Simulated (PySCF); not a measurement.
```yaml
atoms:
  - { symbol: C, position_ang: [2.6518, 0.2849, 0.2239] }
  - { symbol: C, position_ang: [1.6883, -0.3060, -0.5063] }
  - { symbol: C, position_ang: [0.2984, -0.1787, -0.2564] }
  - { symbol: C, position_ang: [-0.7269, -0.7984, -1.0173] }
  - { symbol: C, position_ang: [-1.9534, -0.4883, -0.5353] }
  - { symbol: C, position_ang: [-1.8418, 0.4086, 0.6441] }
  - { symbol: C, position_ang: [-0.3340, 0.5974, 0.8079] }
  - { symbol: O, position_ang: [0.1935, 1.2723, 1.6711] }
  - { symbol: H, position_ang: [3.6944, 0.1540, -0.0105] }
  - { symbol: H, position_ang: [2.4024, 0.9067, 1.0657] }
  - { symbol: H, position_ang: [1.9597, -0.9299, -1.3516] }
  - { symbol: H, position_ang: [-0.5322, -1.4317, -1.8660] }
  - { symbol: H, position_ang: [-2.8959, -0.8266, -0.9277] }
  - { symbol: H, position_ang: [-2.3343, 1.3711, 0.4892] }
  - { symbol: H, position_ang: [-2.2743, -0.0275, 1.5473] }
```

Geometry: GFN2-xTB.

Theory: UKS B3LYP, pcH-1 on C H O, non-relativistic, mean-field spin-orbit, GIAO in PySCF 2.14.0, density-fitted response routines.

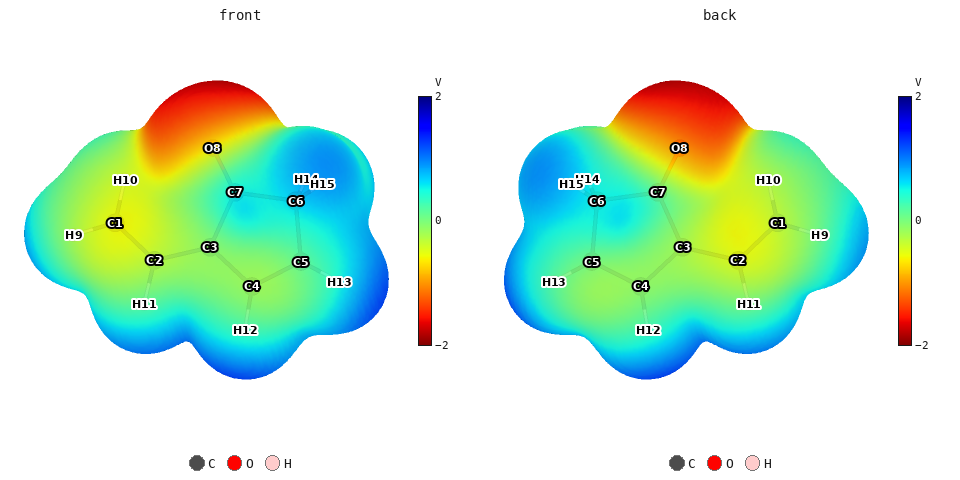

C$_{7}$H$_{7}$O (SMILES C=CC1=C[CH]CC1=O) (doublet). The electrostatic potential painted on the density surface at 0.002 e/bohr³, seen from the front and from behind; the colour scale runs from red (negative) to blue (positive).

Question: Where is the surface potential most negative and most positive?

Answer: The most negative region (about −1.8 V) lies over O8, the most positive (about +1.2 V) over H12 and H13. O8 is a likely acceptor of a hydrogen bond.

Run time: the PySCF run behind this (15 atoms in its input) took 63 s on one thread of Arm Neoverse V2, with a peak memory of 0.97 GiB. The host was shared with other jobs.
